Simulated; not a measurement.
The neutral hafnium atom in the configuration [Xe] 4f14 5d2 6s2 (high spin). Method: scalar-relativistic Kohn-Sham, r2SCAN, spin-polarised, spherical densities, finite nucleus; computed with the in-house radial solver.

```
Z 72
configuration [Xe] 4f14 5d2 6s2
relativity scalar-relativistic
functional r2scan,r2scan
spin polarised
nucleus finite rms 5.347 fm
c 137.035999084
```

Wanted: the radial spin density.

The curve integrates to 2 unpaired electrons, held by 5d (+2). Its largest value, 0.966 electrons/bohr, lies near r = 1.7 bohr. Regions of the opposite sign hold 0.0090 electrons in all, from the polarisation of filled shells.

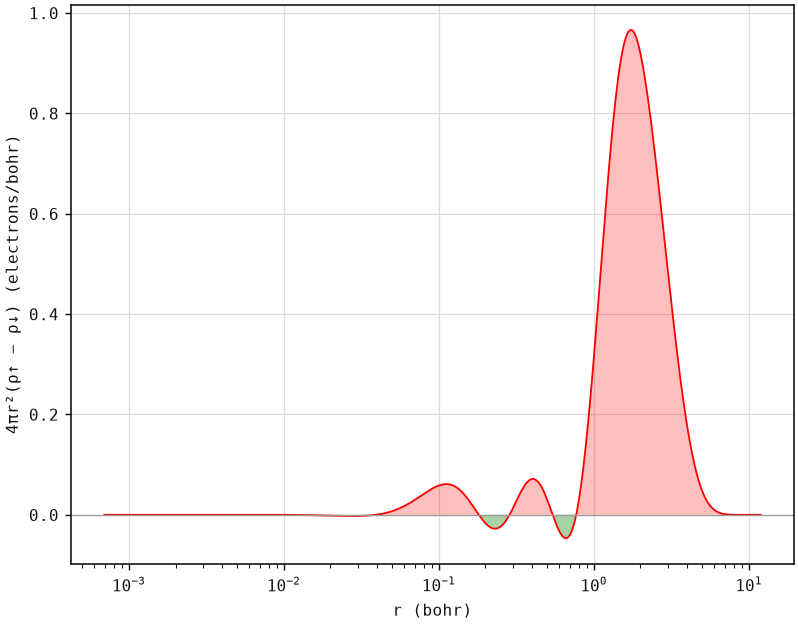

The run behind this took 0.31 s (wall time) on one thread (processor not recorded).
